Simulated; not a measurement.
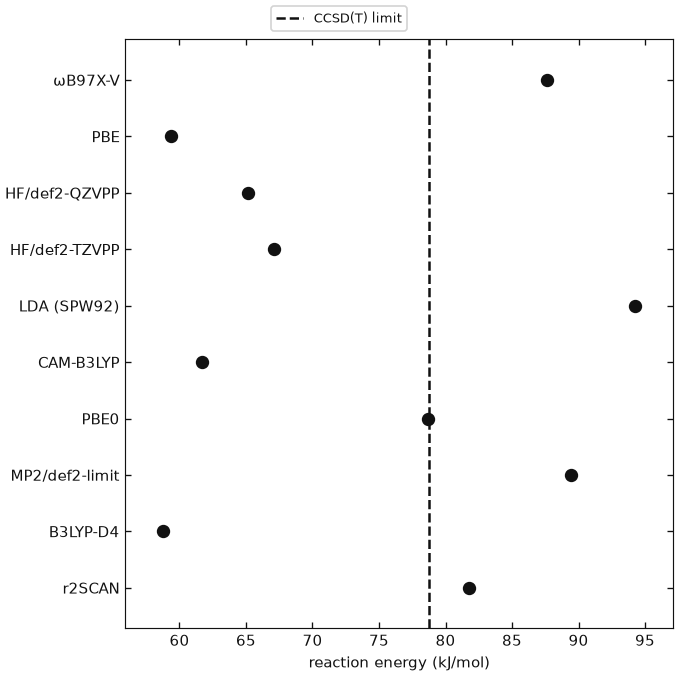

Electronic reaction energy of Ge₂H₄Cl₂ ([Cl][GeH]([Cl])[GeH3]) → GeCl₂ ([Cl][Ge][Cl]) [singlet] + GeH₄ ([GeH4]) (SMILES in brackets) at several levels (functionals in def2-TZVPP unless a basis is named), isolated molecules at PBE0-D4 triple-zeta geometries, minima by their frequencies, no zero-point or thermal terms. The line is frozen-core CCSD(T) at the basis limit (MP2 extrapolated from triple and quadruple zeta, plus CCSD(T) less MP2 in a smaller set). No dispersion term is added to PBE, CAM-B3LYP, PBE0 and r2SCAN. The limit lies 11.6 kJ/mol from CCSD(T)/def2-TZVPP, so the line itself is uncertain by a part of that.

What do zero-point energy and temperature add?

Answer. Zero-point change −6.5 kJ/mol; at 298.15 K and 1 bar the CCSD(T) limit plus thermal terms gives an enthalpy of reaction of 73.4 and a free energy of 34.9 kJ/mol (harmonic PBE0-D4 modes, ideal gas).

Give the values.

Answer.
| level | kJ/mol | less CCSD(T) limit |
| --- | --- | --- |
| ωB97X-V | 87.7 | 8.9 |
| PBE | 59.4 | −19.4 |
| HF/def2-QZVPP | 65.1 | −13.7 |
| HF/def2-TZVPP | 67.1 | −11.7 |
| LDA (SPW92) | 94.3 | 15.5 |
| CAM-B3LYP | 61.7 | −17.1 |
| PBE0 | 78.7 | −0.1 |
| MP2/def2-limit | 89.5 | 10.7 |
| B3LYP-D4 | 58.8 | −20.0 |
| r2SCAN | 81.8 | 3.0 |
| CCSD(T) limit | 78.8 | 0.0 |

Caveats: no scalar relativity up to krypton; outer-core shells are correlated without core-valence functions, which makes the correlated values less sure.
